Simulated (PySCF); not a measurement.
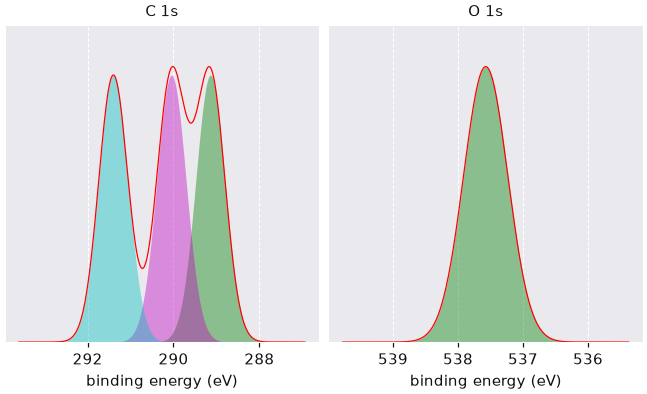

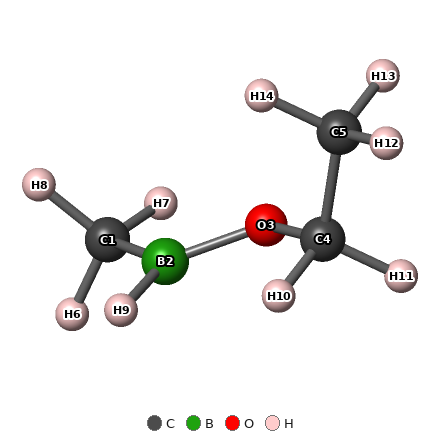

Simulated XPS of C₃H₉BO, SMILES CBOCC. Vertical core-electron binding energies by ΔSCF (PBE, pcX-2 on the ionised atom, pcseg-1 elsewhere, spin-free X2C; PySCF 2.14.0, at a PBE0-D3(BJ)/def2-SVP geometry (no frequency check)), gas phase, against the vacuum level. One atom of each kind was ionised; within a panel, areas follow the number of like atoms, each panel is scaled alone, Gaussians of 0.8 eV full width. Only the regions named are shown.

> Assign the components.

```csv
level,atoms,binding energy (eV)
C 1s,C4,291.4
C 1s,C5,290.0
C 1s,C1,289.1
O 1s,O3,537.6
```

> How large is the chemical shift across the C 1s region?

2.3 eV, from C1 at 289.1 eV to C4 at 291.4 eV.

Note: one conformer of a flexible molecule.

Timing: the PySCF run behind this (14 atoms in its input) needed 17 s (wall time) on one thread of Arm Neoverse V2, with a peak memory of 0.55 GiB. The host was shared, so the time is rough.
